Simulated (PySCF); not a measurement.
# C6H11O2 (SMILES CC(=O)O[CH]C(C)C) (doublet): what the fields show

```xyz
19

C     3.4945   -0.2397   -0.1258
C     2.2748    0.4412    0.4310
O     2.2631    1.3614    1.2155
O     1.1477   -0.1188   -0.0696
C    -0.0612    0.3417    0.2986
C    -1.2717   -0.2935   -0.2679
C    -2.0948    0.7341   -1.0598
C    -2.1343   -0.8939    0.8527
H     3.4756   -1.2963    0.1331
H     3.5006   -0.1559   -1.2105
H     4.3851    0.2249    0.2855
H    -0.1012    1.1627    0.9962
H    -0.9527   -1.0942   -0.9425
H    -2.9831    0.2618   -1.4717
H    -2.4033    1.5488   -0.4095
H    -1.5079    1.1450   -1.8772
H    -1.5760   -1.6473    1.4025
H    -3.0225   -1.3574    0.4306
H    -2.4426   -0.1154    1.5460
```

Geometry: GFN2-xTB.

Method: UKS B3LYP, pcH-1 on C H O, non-relativistic, mean-field spin-orbit, GIAO (PySCF).

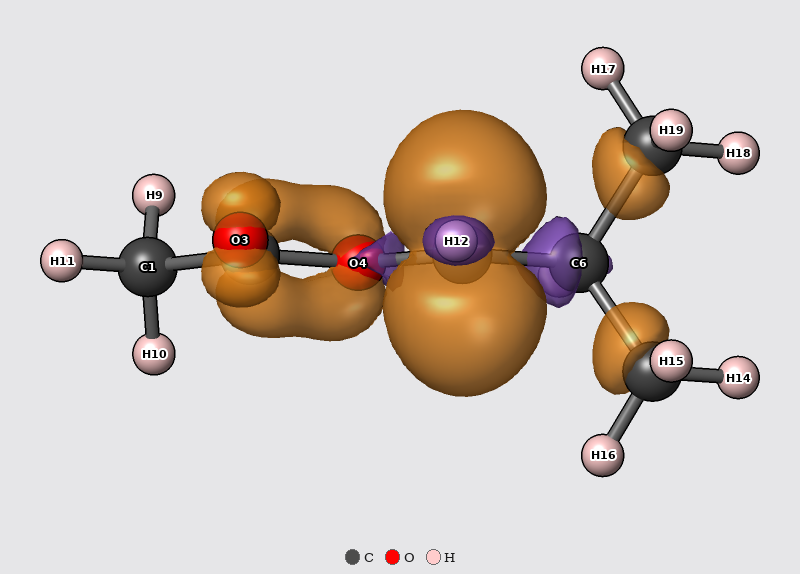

Figure 1. Isosurfaces of the spin density at +0.02 (orange) and −0.02 e/Å³ (purple), seen across its widest extent.

Q: Where is the unpaired spin?

A: The unpaired spin (1 electron) lies mostly on C5 (about 0.6) and O4 (about 0.1), in electrons by Hirshfeld's partition.

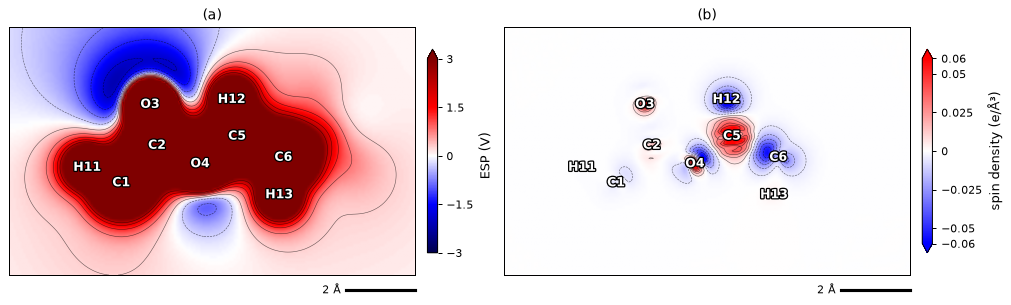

Figure 2. (a) molecular electrostatic potential; (b) spin density on the plane of atoms C1, C2 and O4.

Q: Interpret the plot.

A: The plane passes through C, O and H nuclei.

In this plane, outside the dense part of the molecule, the potential is most negative (−2.1 V) near O3.

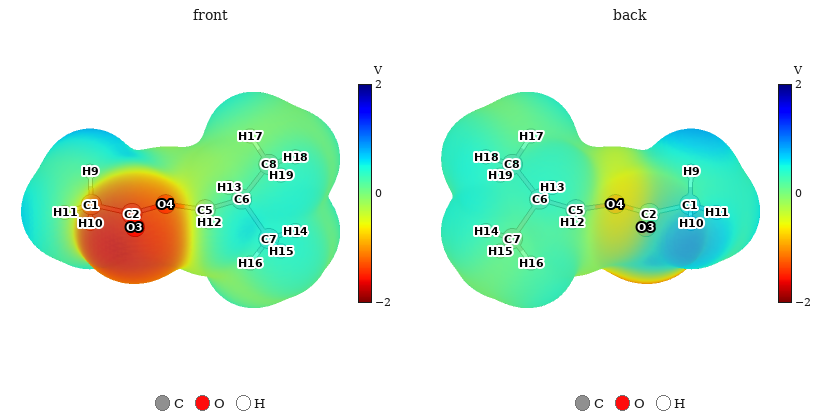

Figure 3. The molecular electrostatic potential painted on the density surface at 0.001 e/bohr³, seen from the front and from behind; red is negative and blue positive.

Q: Where is the surface potential most negative and most positive?

A: The most negative region (about −1.6 V) lies over O3, the most positive (about +0.8 V) over H9 and H10. O3 is a likely acceptor of a hydrogen bond.

Cost: the PySCF run behind this (19 atoms in its input) took 95 s on one thread of Arm Neoverse V2, with a peak memory of 1.1 GiB. The host was shared, so the time is rough.
